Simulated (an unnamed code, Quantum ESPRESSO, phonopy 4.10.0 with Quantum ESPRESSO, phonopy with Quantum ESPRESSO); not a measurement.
# SnO2 (P-6m2): what a setting does to phonons from forces

Which setting is enough for the force constants of SnO2 (P-6m2)?

Method: DFT LDA, plane waves, GBRV ultrasoft pseudopotentials (first level), in Quantum ESPRESSO 7.5.

## (1) The starting structure

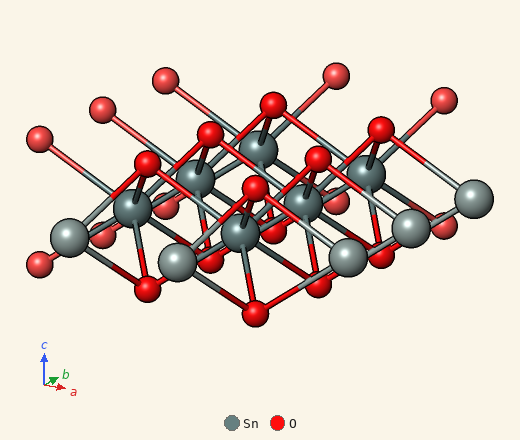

The starting structure, seen slightly off an axis (tin teal, oxygen red). 2×3×1 cells are drawn. Some periodic images of atoms are drawn too.

The cell holds 3 atoms: 1 Sn and 2 O. Cell: a = 3.320 Å, b = 3.320 Å, c = 20.000 Å, α = 90.0°, β = 90.0°, γ = 120.0°. Vacuum lies along c.

## (2) A probe with smearing

A cheap run with smearing and empty bands tells whether the crystal has a gap, which sets the smearing width and the k meshes later on.

This step: DFT LDA, scalar-relativistic, plane waves, PAW; PAW set soft_1 (unnamed code).

Input file input.yaml:

```yaml
crystal:
  lattice:
    - [3.32, 0.0, 0.0]
    - [-1.66, 2.8752, 0.0]
    - [0.0, 0.0, 20.0]
  atoms:
    - { symbol: Sn, position: [0.333333, 0.666667, 0.5] }
    - { symbol: O, position: [0.666667, 0.333333, 0.56125] }
    - { symbol: O, position: [0.666667, 0.333333, 0.43875] }
kpoints:
  mp_grid: { grid: [6, 6, 1] }
hamiltonian:
  xc: lda
  pseudopotentials: { kind: paw, paw: { folder: soft_1 }, xc_functional: pbe }
scf:
  occupations: { method: gaussian, width: 0.1 }
output:
  forces: true
  stress: true
  eigenvalues: true
```

Started as:

```
$ dft run input.yaml --threads 4 --pin off --max-ram 9216MiB --backend cpu --events-out ev --progress --plain --runs-dir out
```

Numbers of over 12 decimals in the logs are rounded to 6 here.

The program printed:

```text
Warning: the atoms were moved onto the symmetric positions of the space group found under crystal.symmetry.tolerance 1.0e-5 (fractional; no operation is sought that the atoms, as they stand in a round, miss by more than twice it, and no atom is moved by as much as it), and the run uses the moved positions. Before a round's move an operation carried an atom to 4.43e-6 Å from where it should land, the largest such dist [...]
Engine: dft, x86_64-unknown-linux-gnu
Pseudopotentials: kind: paw
Pseudopotential: Sn, paw, valence charge 14, recommended cutoff 420 eV (normal), soft_1/Sn.paw
Pseudopotential: O, paw, valence charge 6, recommended cutoff 420 eV (normal), soft_1/O.paw
Functional definition: SPW92
  exchange = slater_x
  correlation = pw_c
Crystal: 3 atoms, lattice volume = 190.913 Å³
Basis set: ecut = 420 eV, 3823 PW (Γ)
Bands: 17, of which v1, the nominal top of the filled ones, is band 13 counted from 1 (12 counted from 0)
[...]
E_core_change = 0.618734  (= ΣΔE_core)
  E_smearing   = -0.007618  (= −TS)
  E_closure    = 0.000000  (closes the sum)
  Σ components = -6987.229798   (vs F -6987.229798, Δ=0.00e0)
--- Forces (eV/Å), atoms counted from 1 ---
  atom   1  Sn    -0.00000000    -0.00000000     0.00000000
  atom   2  O      0.00000000     0.00000000    -0.81439649
  atom   3  O      0.00000000     0.00000000     0.81439649
  max |Σ_I F_I| component: 1.85e-17 eV/Å
--- Stress (GPa, compression-positive) ---
       -6.625171       0.000000       0.000000
        0.000000      -6.625171       0.000000
        0.000000       0.000000      -1.668861
  P = ⅓ Tr σ = -4.9731 GPa (-49.731 kbar)
--- Band table (eV; the first three rows and the last of 7) ---
  k-point 0: bands = [... 9 lower, -6.6406, -5.9510, -5.9510, -5.3380, -5.0776, -0.5913, 3.0258, 3.3811]
  k-point 1: bands = [... 9 lower, -6.9277, -6.6839, -5.9915, -5.2385, -4.0456, 0.4131, 1.7817, 3.4611]
  k-point 2: bands = [... 9 lower, -7.7714, -7.4588, -6.0704, -5.0377, -2.9943, -0.2666, 2.0439, 4.0388]
  k-point 6: bands = [... 9 lower, -7.9507, -7.8048, -6.8035, -4.8907, -1.8090, -0.4204, 3.0897, 3.3303]
[key lines of the parts left out:]
SCF converged after 8 iterations
Free energy (F): -6987.229798 eV
Fermi energy:    -4.817800 eV
```

It took 1.2 s on 4 threads of Intel Xeon at 2.70GHz, shared host; peak memory 0.39 GiB; 3.1 s of CPU time.

Numbers from this step:

```yaml
gap_on_the_k_mesh: 0 eV
area_per_atom: 3.182 Å²
```

No gap opens on this mesh, so smearing is kept.

## (3) The level's own cell, Quantum ESPRESSO LDA

A level has its own equilibrium cell, which is sought here. Plane waves with GBRV ultrasoft potentials: the basis doesn't move with the atoms and converges with the cutoff.

This step: DFT LDA, plane waves, GBRV ultrasoft pseudopotentials (Quantum ESPRESSO 7.5).

Input file relax.py:

```python
import os
import numpy as np
from ase.io import read, write
from ase.calculators.espresso import Espresso, EspressoProfile
from ase.constraints import FixSymmetry
from ase.optimize import BFGS
from ase.filters import FrechetCellFilter

def calculator(label):
    return Espresso(profile=EspressoProfile(command='mpirun -n 4 pw.x -nk 4', pseudo_dir=os.path.abspath('pseudo')), directory=label,
                    pseudopotentials={'Sn': 'Sn.upf', 'O': 'O.upf'}, kpts=(15, 15, 1),
                    input_data=dict(ecutwfc=61.0, ecutrho=366.0, occupations='smearing', smearing='fd', degauss=0.00735, conv_thr=1e-10,
                                    mixing_beta=0.7, electron_maxstep=200, tprnfor=True, tstress=True, disk_io='none'))

atoms = read('POSCAR')
atoms.set_constraint(FixSymmetry(atoms, symprec=1e-3))
atoms.calc = calculator('relax')
opt = BFGS(FrechetCellFilter(atoms, mask=[1, 1, 0, 0, 0, 1]), trajectory='relax.traj')
if not opt.run(fmax=0.002, steps=80):
    raise RuntimeError('relaxation not converged')
print('cell', atoms.cell.cellpar().round(4), 'volume per atom', round(atoms.get_volume() / len(atoms), 4))
```

Input file POSCAR:

```
Sn O 
 1.0000000000000000
     3.3199999999999998    0.0000000000000000    0.0000000000000000
    -1.6599999999999999    2.8752000000000000    0.0000000000000000
     0.0000000000000000    0.0000000000000000   20.0000000000000000
 Sn  O  
   1   2
Direct
  0.3333330000000000  0.6666670000000000  0.5000000000000000
  0.6666670000000001  0.3333330000000000  0.5612500000000001
  0.6666670000000001  0.3333330000000000  0.4387500000000000
```

Started as:

```
$ python relax.py
```

The program printed:

```text
[clock times left out]
Step          Energy          fmax
BFGS:    0    -3038.777985        2.582292
BFGS:    1    -3038.972475        2.305373
BFGS:    2    -3039.487314        1.049193
BFGS:    3    -3039.512576        0.689190
BFGS:    4    -3039.535848        0.048517
BFGS:    5    -3039.536149        0.007854
BFGS:    6    -3039.536141        0.000005
cell [  3.0424   3.0424  20.      90.      90.     120.    ] volume per atom 53.442
```

The steps of the relaxation:

```
step  energy less that of the first step (eV)  largest force (eV/Å)  volume (Å³)
   1                                   0.0000                0.7814       190.91
   2                                  -0.1945                0.5384       186.28
   3                                  -0.7093                1.0492       163.02
   4                                  -0.7346                0.6892       162.60
   5                                  -0.7579                0.0424       159.96
   6                                  -0.7582                0.0045       160.39
   7                                  -0.7582                0.0000       160.33
```

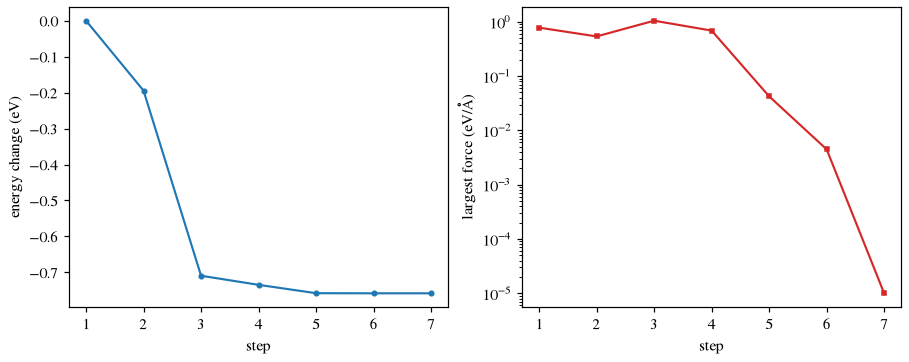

Energy and largest force along the relaxation.

```
cell as run  before  after  change
      a (Å)   3.320  3.042  -8.4 %
      b (Å)   3.320  3.042  -8.4 %
```

The atoms that moved most (Å, along periodic axes as changes of fractional coordinates times the final cell, across vacuum about the mean position):

```
atom     dx     dy      dz  length
  O3  0.000  0.000   0.015   0.015
  O2  0.000  0.000  -0.015   0.015
```

The relaxed structure:

```
Sn O
1.0
     3.04244    0.00000    0.00000
    -1.52122    2.63483    0.00000
     0.00000    0.00000   20.00000
Sn O
1 2
Direct
  0.33333 0.66667 0.50000
  0.66667 0.33333 0.56051
  0.66667 0.33333 0.43949
```

Numbers from this step:

```
area per atom : 2.672 Å²
```

The cutoff is raised for this step, since the stress converges more slowly than the forces and a low one would shrink the cell.

## (4) Forces on displaced atoms, shift 0.02 Å

At the zone centre all cells move alike, so single atoms of the unit cell are moved, by 0.02 Å along the few directions that symmetry leaves unlike.

Input file forces.py:

```python
import os
import numpy as np
from ase.io import read, write
from ase.calculators.espresso import Espresso, EspressoProfile
from glob import glob

def calculator(label):
    return Espresso(profile=EspressoProfile(command='mpirun -n 4 pw.x -nk 4', pseudo_dir=os.path.abspath('pseudo')), directory=label,
                    pseudopotentials={'Sn': 'Sn.upf', 'O': 'O.upf'}, kpts=(15, 15, 1),
                    input_data=dict(ecutwfc=45.0, ecutrho=270.0, occupations='smearing', smearing='fd', degauss=0.00735, conv_thr=1e-10,
                                    mixing_beta=0.7, electron_maxstep=200, tprnfor=True, tstress=False, disk_io='none'))

forces = []
for name in sorted(glob('POSCAR-*')):
    atoms = read(name, format='vasp')
    atoms.calc = calculator(name.replace('POSCAR', 'disp'))
    forces.append(atoms.get_forces())
    print(name, 'energy', round(atoms.get_potential_energy(), 6), 'eV  largest force', round(float(abs(forces[-1]).max()), 5), 'eV/A', flush=True)
np.save('forces.npy', np.array(forces))
```

Input file POSCAR:

```
Sn O 
 1.0000000000000000
     3.0424375205384169    0.0000000000000000    0.0000000000000000
    -1.5212187852692083    2.6348281677794523    0.0000000000000000
     0.0000000000000000    0.0000000000000000   20.0000000000000000
 Sn  O  
   1   2
Direct
  0.3333333333333334  0.6666666666666666  0.5000000000000000
  0.6666666666666666  0.3333333333333334  0.5605088000000000
  0.6666666666666666  0.3333333333333334  0.4394912000000001
```

Input file displace.py:

```python
import phonopy
from phonopy.interface.calculator import read_crystal_structure, write_supercells_with_displacements

cell, info = read_crystal_structure('POSCAR', interface_mode='vasp')
ph = phonopy.Phonopy(cell, supercell_matrix=[1, 1, 1], primitive_matrix='P')
ph.generate_displacements(distance=0.02, is_diagonal=False)
write_supercells_with_displacements('vasp', ph.supercell, ph.supercells_with_displacements)
ph.save('phonopy_disp.yaml')
print(len(ph.supercells_with_displacements), 'displaced supercells of', len(ph.supercell), 'atoms')
```

Started as:

```
$ python displace.py
$ python forces.py
```

The program printed:

```text
POSCAR-001 energy -3039.39476 eV  largest force 0.23777 eV/A
POSCAR-002 energy -3039.391776 eV  largest force 0.53563 eV/A
POSCAR-003 energy -3039.396533 eV  largest force 0.11887 eV/A
POSCAR-004 energy -3039.393492 eV  largest force 0.36841 eV/A
POSCAR-005 energy -3039.39323 eV  largest force 0.39102 eV/A
```

The largest force components lie between 0.12 and 0.54 eV/Å. The forces are taken at 45 Ry, well under the cutoff of the relaxation, so they carry a larger basis error.

## (5) From forces to phonons, shift 0.02 Å

Forces over shifts give the constants, symmetry fills in the rest, and the drift of the forces is removed so that the acoustic modes vanish at Γ.

Input file phonons.py:

```python
import numpy as np
import phonopy

ph = phonopy.load('phonopy_disp.yaml', produce_fc=False, is_nac=False)
f = np.load('forces.npy')
ph.forces = f - f.mean(axis=1, keepdims=True)
ph.produce_force_constants()
ph.symmetrize_force_constants()
ph.run_qpoints([[0, 0, 0]])
print('THz', np.round(ph.qpoints.frequencies[0], 3))
ph.set_irreps([0, 0, 0], degeneracy_tolerance=0.05)
ph.show_irreps()
```

Started as:

```
$ python phonons.py
```

The program printed:

```text
THz [-0.    -0.     0.     2.345  2.345 10.736 10.736 16.114 19.38 ]

-------------------------------
  Irreducible representations
-------------------------------
q-point: [0. 0. 0.]
Point group: -6m2
Point group at q-point: -6m2

Original rotation matrices:

     1         2         3         4         5         6
 --------  --------  --------  --------  --------  --------
  1  0  0  -1  1  0   0 -1  0   1  0  0  -1  1  0   0 -1  0
  0  1  0  -1  0  0   1 -1  0   0  1  0  -1  0  0   1 -1  0
  0  0  1   0  0 -1   0  0  1   0  0 -1   0  0  1   0  0 -1

     7         8         9        10        11        12
 --------  --------  --------  --------  --------  --------
  0 -1  0   1  0  0  -1  1  0   0 -1  0   1  0  0  -1  1  0
 -1  0  0   1 -1  0   0  1  0  -1  0  0   1 -1  0   0  1  0
  0  0 -1   0  0  1   0  0 -1   0  0  1   0  0 -1   0  0  1

Transformation matrix:

 1.000  0.000  0.000
 0.000  1.000  0.000
 0.000  0.000  1.000

Rotation matrices after transformation matrix:

     E        S3        C3        sgh       C3        S3
 --------  --------  --------  --------  --------  --------
  1  0  0  -1  1  0   0 -1  0   1  0  0  -1  1  0   0 -1  0
  0  1  0  -1  0  0   1 -1  0   0  1  0  -1  0  0   1 -1  0
  0  0  1   0  0 -1   0  0  1   0  0 -1   0  0  1   0  0 -1

    C'2       sgv       C'2       sgv       C'2       sgv
 --------  --------  --------  --------  --------  --------
  0 -1  0   1  0  0  -1  1  0   0 -1  0   1  0  0  -1  1  0
 -1  0  0   1 -1  0   0  1  0  -1  0  0   1 -1  0   0  1  0
  0  0 -1   0  0  1   0  0 -1   0  0  1   0  0 -1   0  0  1

Character table:

  1 (   0.000): Not found. Try adjusting tolerance value in IRREPS.
    ( 3,   0.0) ( 2, 180.0) ( 0,   0.0) ( 1,   0.0) ( 0,   0.0) ( 2, 180.0)
    ( 1, 180.0) ( 1,   0.0) ( 1, 180.0) ( 1,   0.0) ( 1, 180.0) ( 1,   0.0)

  4 (   2.345): E''
    ( 2,   0.0) ( 1,   0.0) ( 1, 180.0) ( 2, 180.0) ( 1, 180.0) ( 1,   0.0)
    ( 0,   0.0) ( 0,   0.0) ( 0,   0.0) ( 0,   0.0) ( 0,   0.0) ( 0,   0.0)

  6 (  10.736): E'
    ( 2,   0.0) ( 1, 180.0) ( 1, 180.0) ( 2,   0.0) ( 1, 180.0) ( 1, 180.0)
    ( 0,   0.0) ( 0,   0.0) ( 0,   0.0) ( 0,   0.0) ( 0,   0.0) ( 0,   0.0)

  8 (  16.114): A2''
    ( 1,   0.0) ( 1, 180.0) ( 1,   0.0) ( 1, 180.0) ( 1,   0.0) ( 1, 180.0)
    ( 1, 180.0) ( 1,   0.0) ( 1, 180.0) ( 1,   0.0) ( 1, 180.0) ( 1,   0.0)

  9 (  19.380): A1'
    ( 1,   0.0) ( 1,   0.0) ( 1,   0.0) ( 1,   0.0) ( 1,   0.0) ( 1,   0.0)
    ( 1,   0.0) ( 1,   0.0) ( 1,   0.0) ( 1,   0.0) ( 1,   0.0) ( 1,   0.0)
```

Numbers from this step:

| Item | Value |
| --- | --- |
| highest optical zone-centre mode (no LO-TO term) | 646.4 cm⁻¹ |
| lowest optical zone-centre mode | 78.21 cm⁻¹ |

No LO-TO term; unit eigenvectors of the mass-weighted matrix. The modes at Γ (shares of kinetic energy by element, %):

```
mode  frequency (cm⁻¹)  Sn %  O %
   1               0.0    79   21
   2               0.0    79   21
   3               0.0    79   21
   4              78.2     0  100
   5              78.2     0  100
   6             358.1    21   79
   7             358.1    21   79
   8             537.5    21   79
   9             646.4     0  100
```

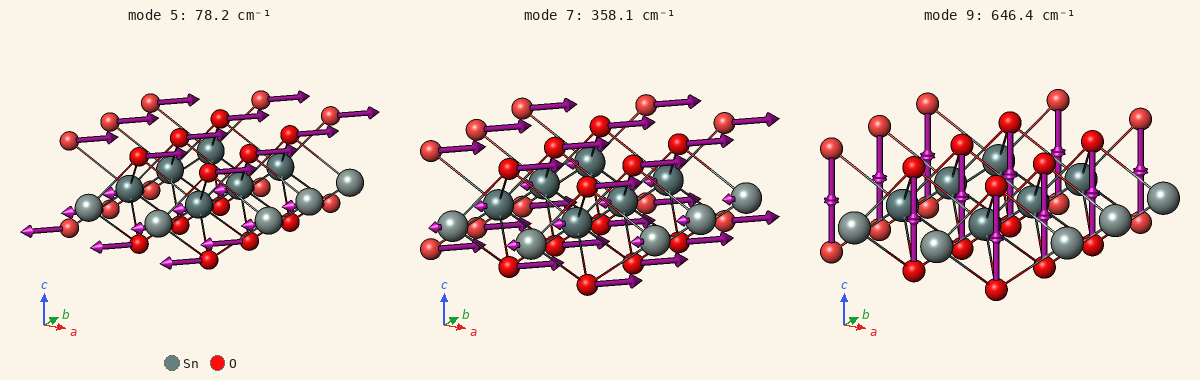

Displacement patterns of modes 5, 7 and 9 at Γ; arrows are exaggerated. 2×3×1 cells are drawn. Some periodic images of atoms are drawn too.

The lowest optical mode at Γ lies at 78 cm⁻¹.

## (6) Forces on displaced atoms, shift 0.001 Å

A small shift can drown in the noise of the forces and a large one picks up anharmonic terms, so the shift is scanned.

forces.py is that of step 4.

POSCAR is that of step 4.

Edit displace.py of step 4 so:

```diff
@@ -5,3 +5,3 @@
 ph = phonopy.Phonopy(cell, supercell_matrix=[1, 1, 1], primitive_matrix='P')
-ph.generate_displacements(distance=0.02, is_diagonal=False)
+ph.generate_displacements(distance=0.001, is_diagonal=False)
 write_supercells_with_displacements('vasp', ph.supercell, ph.supercells_with_displacements)
```

Started as:

```
$ python displace.py
$ python forces.py
```

The program printed:

```text
POSCAR-001 energy -3039.397144 eV  largest force 0.01187 eV/A
POSCAR-002 energy -3039.397136 eV  largest force 0.02632 eV/A
POSCAR-003 energy -3039.397147 eV  largest force 0.00594 eV/A
POSCAR-004 energy -3039.397141 eV  largest force 0.01401 eV/A
POSCAR-005 energy -3039.397138 eV  largest force 0.02371 eV/A
```

The largest force components lie between 0.0059 and 0.026 eV/Å.

## (7) Force constants by phonopy, shift 0.001 Å

phonons.py is that of step 5.

Started as:

```
$ python phonons.py
```

The program printed:

```text
THz [-0.     0.     0.     2.322  2.322 10.729 10.729 15.979 19.361]

-------------------------------
  Irreducible representations
-------------------------------
q-point: [0. 0. 0.]
Point group: -6m2
Point group at q-point: -6m2

Original rotation matrices:

     1         2         3         4         5         6
 --------  --------  --------  --------  --------  --------
  1  0  0  -1  1  0   0 -1  0   1  0  0  -1  1  0   0 -1  0
  0  1  0  -1  0  0   1 -1  0   0  1  0  -1  0  0   1 -1  0
  0  0  1   0  0 -1   0  0  1   0  0 -1   0  0  1   0  0 -1

     7         8         9        10        11        12
 --------  --------  --------  --------  --------  --------
[...]
Transformation matrix:

 1.000  0.000  0.000
 0.000  1.000  0.000
 0.000  0.000  1.000

Rotation matrices after transformation matrix:

     E        S3        C3        sgh       C3        S3
 --------  --------  --------  --------  --------  --------
[...]
C'2       sgv       C'2       sgv       C'2       sgv
 --------  --------  --------  --------  --------  --------
[...]
-1  0  0   1 -1  0   0  1  0  -1  0  0   1 -1  0   0  1  0
  0  0 -1   0  0  1   0  0 -1   0  0  1   0  0 -1   0  0  1

Character table:

  1 (  -0.000): Not found. Try adjusting tolerance value in IRREPS.
    ( 3,   0.0) ( 2, 180.0) ( 0,   0.0) ( 1,   0.0) ( 0,   0.0) ( 2, 180.0)
    ( 1, 180.0) ( 1,   0.0) ( 1, 180.0) ( 1,   0.0) ( 1, 180.0) ( 1,   0.0)

  4 (   2.322): E''
    ( 2,   0.0) ( 1,   0.0) ( 1, 180.0) ( 2, 180.0) ( 1, 180.0) ( 1,   0.0)
[...]
6 (  10.729): E'
[...]
8 (  15.979): A2''
[...]
9 (  19.361): A1'
    ( 1,   0.0) ( 1,   0.0) ( 1,   0.0) ( 1,   0.0) ( 1,   0.0) ( 1,   0.0)
    ( 1,   0.0) ( 1,   0.0) ( 1,   0.0) ( 1,   0.0) ( 1,   0.0) ( 1,   0.0)
```

The highest optical mode goes from 646.4 cm⁻¹ in the first run to 645.8 cm⁻¹ in the same cell.

## (8) The two compared: Quantum ESPRESSO LDA GBRV ultrasoft 45 (own cell), shift 0.02 A and Quantum ESPRESSO LDA GBRV ultrasoft 45, shift 0.001 A

Modes are matched by rank at each shared wavevector, so modes of unlike symmetry can be paired where their order differs.

Numbers from this step:

| Quantity | Value |
| --- | --- |
| root-mean-square difference | 1.9 cm⁻¹ |
| largest difference | 4.48 cm⁻¹ |

Mode numbers are those of the first run; the acoustic modes at Γ are left out. Frequencies side by side, by row:

```
q (reciprocal lattice)  mode  Quantum ESPRESSO LDA GBRV ultrasoft 45 (own cell), shift 0.02 A (cm⁻¹)  Quantum ESPRESSO LDA GBRV ultrasoft 45, shift 0.001 A (cm⁻¹)
                 0 0 0     4                                                                   78.21                                                         77.46
                 0 0 0     5                                                                   78.21                                                         77.46
                 0 0 0     6                                                                   358.1                                                         357.9
                 0 0 0     7                                                                   358.1                                                         357.9
                 0 0 0     8                                                                   537.5                                                           533
                 0 0 0     9                                                                   646.4                                                         645.8
```

The largest difference on the solved modes is 4.5 cm⁻¹, 0.69 % of the first level's highest frequency, between 537 and 533 cm⁻¹ as paired by rank.

## (9) Forces on displaced atoms, shift 0.005 Å

forces.py is that of step 6.

POSCAR is that of step 6.

Edit displace.py of step 6 so:

```diff
@@ -5,3 +5,3 @@
 ph = phonopy.Phonopy(cell, supercell_matrix=[1, 1, 1], primitive_matrix='P')
-ph.generate_displacements(distance=0.001, is_diagonal=False)
+ph.generate_displacements(distance=0.005, is_diagonal=False)
 write_supercells_with_displacements('vasp', ph.supercell, ph.supercells_with_displacements)
```

Started as:

```
$ python displace.py
$ python forces.py
```

The program printed:

```text
POSCAR-001 energy -3039.397006 eV  largest force 0.0594 eV/A
POSCAR-002 energy -3039.396808 eV  largest force 0.13452 eV/A
POSCAR-003 energy -3039.397113 eV  largest force 0.02968 eV/A
POSCAR-004 energy -3039.39693 eV  largest force 0.08994 eV/A
POSCAR-005 energy -3039.396893 eV  largest force 0.10042 eV/A
```

Hardware: 4 MPI ranks.

The largest force components lie between 0.030 and 0.13 eV/Å.

(Continued in part 2 of 3.)

[Host names and launcher messages were left out of these logs when they were recorded.]

[Logs are printed without paths, hosts, clocks, repeated set-up lines and the standing remarks that a program may print on its own settings, such as how far it seeks lower states.]

[Hosts, paths, dates, database ids (printed as entryN), source tags and the programs' standing remarks are cut or masked in the printed files.]
